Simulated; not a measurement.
C$_{4}$H$_{6}$F$_{2}$Si (Si(vinyl)2F2)

Input file:

```
crystal:
  periodic: [false, false, false]
  atoms:
    - {symbol: Si, position_ang: [-0.461756, -0.208125, -0.371811]}
    - {symbol: C, position_ang: [-0.673808, -0.016623, 1.452743]}
    - {symbol: C, position_ang: [-1.649511, 0.744466, 1.974671]}
    - {symbol: H, position_ang: [0.017634, -0.529798, 2.136638]}
    - {symbol: H, position_ang: [-2.363000, 1.275323, 1.333161]}
    - {symbol: H, position_ang: [-1.780161, 0.866712, 3.056734]}
    - {symbol: C, position_ang: [1.191691, 0.260504, -1.046362]}
    - {symbol: C, position_ang: [1.949887, -0.613344, -1.728404]}
    - {symbol: H, position_ang: [1.577847, 1.276605, -0.880906]}
    - {symbol: H, position_ang: [1.607372, -1.637433, -1.918842]}
    - {symbol: H, position_ang: [2.936191, -0.345461, -2.126372]}
    - {symbol: F, position_ang: [-1.631674, 0.676357, -1.068235]}
    - {symbol: F, position_ang: [-0.720722, -1.749172, -0.813027]}
basis:
  gaussian: {orbitals: def2-TZVP, initial_orbitals: start.molden}
hamiltonian: {xc: pbe0, dispersion: d4}
scf: {omitted_lower_state_checks: [starts]}
output: {orbitals: {seedname: orbitals}}
```

Command:

```sh
dft run in.yaml --threads 4 --pin off --events-out ev --progress --plain --max-ram 4787MiB
```

Geometry: r2SCAN-D4/def2-SVP.

All numbers below come from RKS PBE0-D4/def2-TZVP.

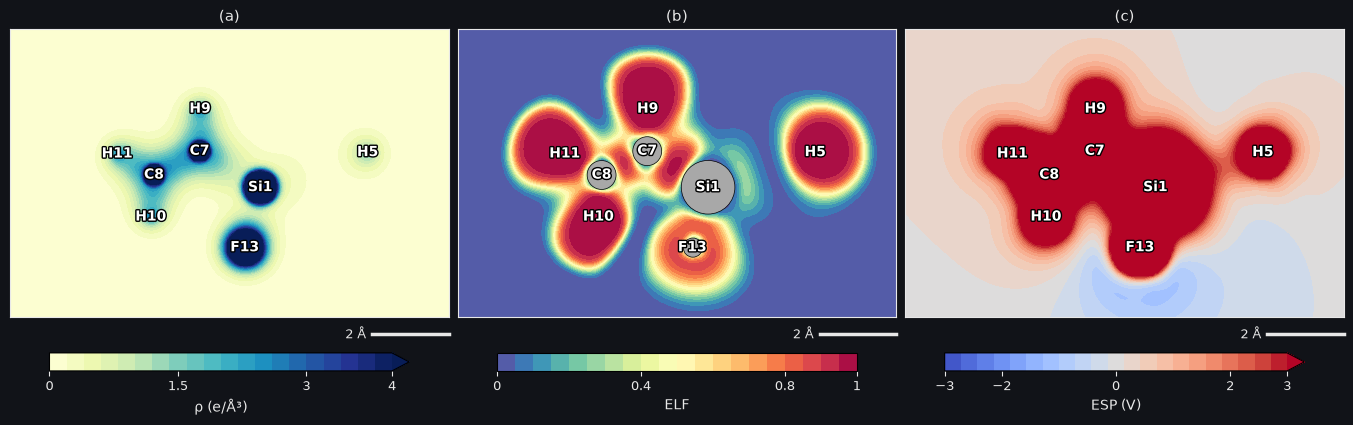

Figure 1. (a) total electron density; (b) electron localisation function; (c) molecular electrostatic potential on the plane of atoms Si1, C7 and H9. Grey discs cover the atomic cores in the ELF map.

**What does the map show?**

Atoms in the plane: Si, H, C and F.
C–C (1.34 Å): the density is about 2.3 e/Å³ at the midpoint; the ELF peaks at about 0.90 between the atoms: a multiple bond.
Si–F (1.62 Å): ρ at the midpoint is about 1.1 e/Å³; the ELF peaks at about 0.85 in the valence shell of F, 0.6 Å from its nucleus, and is about 0.45 at the midpoint.
C–Si (1.85 Å): ρ at the midpoint is about 1 e/Å³; the ELF peaks at about 0.95 between the atoms (localised, covalent bonding).
C–H (1.10 Å): ρ at the midpoint is about 2 e/Å³; the ELF climbs to about 1 towards the hydrogen, as it does in any bond to H (a covalent bond by its length).
The ELF also peaks beside F13, away from the bonds: lone-pair regions.
In this plane, outside the dense part of the molecule, the potential is most negative (−1.1 V) near F13.

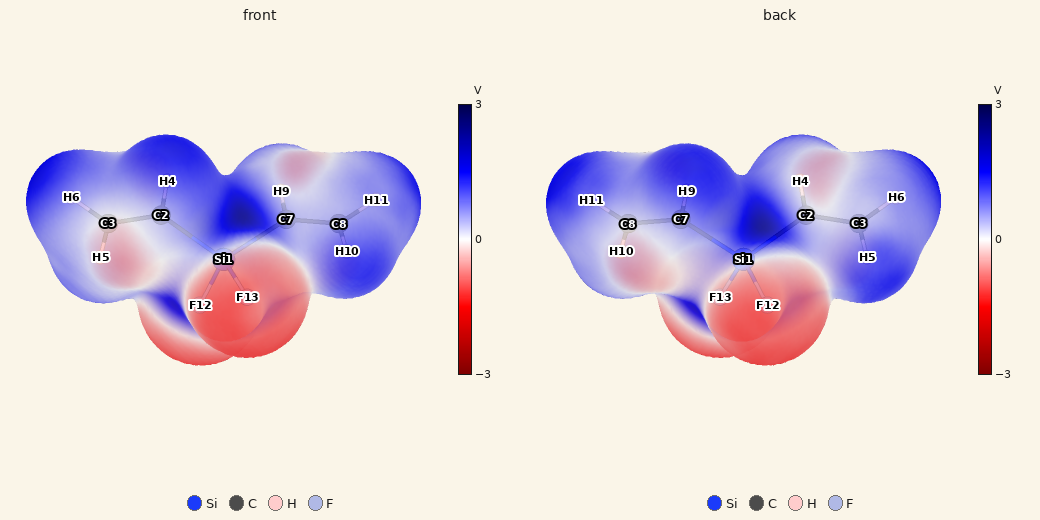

Figure 2. The molecular electrostatic potential painted on the density surface at 0.004 e/bohr³, seen from the front and from behind; the colour scale runs from red (negative) to blue (positive).

**Where is the surface potential most negative and most positive?**

The most negative region (about −1.1 V, or −25 kcal/mol for a unit charge) lies over F12 and F13, the most positive (about +2.2 V, or +51 kcal/mol for a unit charge) over Si1.

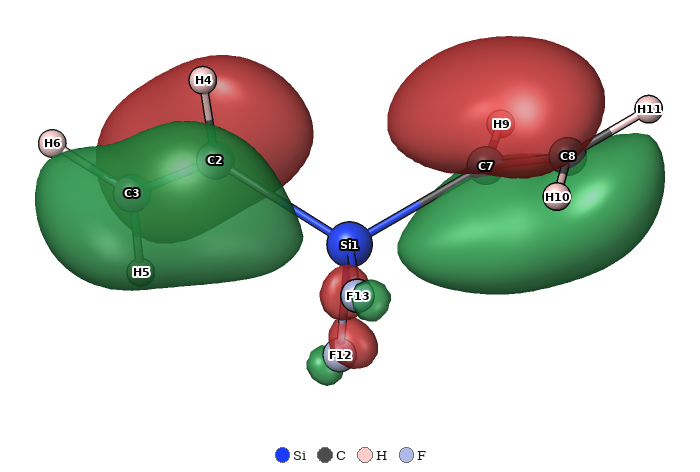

Figure 3. The HOMO−1 at ±0.1 Å⁻³ᐟ² (green and red are the two phases), seen at an oblique angle.

**Where does this orbital lie, and at what energy?**

It lies mainly on C2 (about 20 %), C7 (about 20 %), C8 (about 20 %) and C3 (about 20 %). Its energy is −8.55 eV.

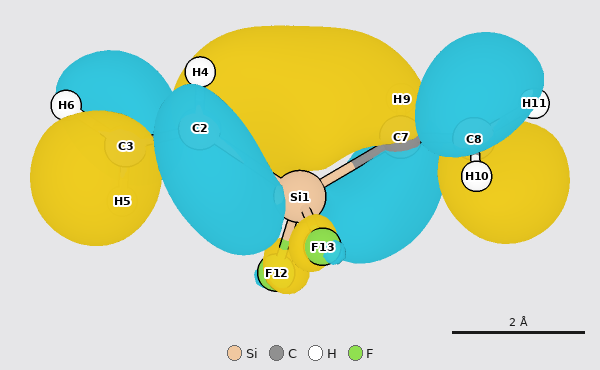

Figure 4. One frontier orbital at ±0.08 Å⁻³ᐟ² (yellow and cyan are the two phases), seen across its widest extent.

**Which orbital is it: HOMO or LUMO?**

The LUMO, at −1.19 eV. It lies mainly on C3 (about 20 %), C8 (about 20 %), C7 (about 15 %), C2 (about 15 %) and Si1 (about 15 %).

Cost: the PBE0-D4/def2-TZVP single point behind this (13 atoms in its input) took 11 s of wall time on 4 threads of Intel Xeon at 2.5 GHz. The host was shared, and the program was a development build.
